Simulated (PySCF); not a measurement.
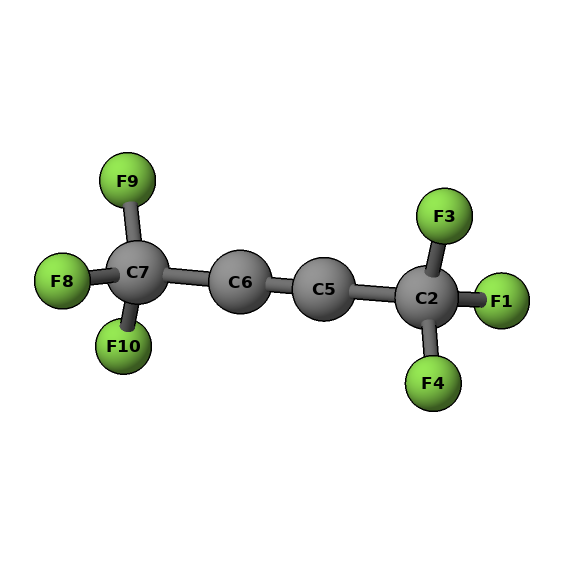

The questions are on isotropic NMR shieldings of the C atoms. Computed geometry: PBE0-D3(BJ)/def2-TZVP optimisation. No frequency run is at hand to confirm it as a minimum. Properties computed with GIAO B97-2/pcSseg-2 NMR shielding, non-relativistic, gas phase (PySCF 2.14.0).

List the isotropic NMR shieldings of the C atoms.

```
atom  σ (ppm)
  C2     61.1
  C5    106.1
  C6    106.1
  C7     61.1
```

The B97-2/pcSseg-2 NMR shielding run behind this (10 atoms in its input) took 36 s on one thread of AMD EPYC 9R45, with a peak memory of 1.5 GiB. The host was shared with other jobs.
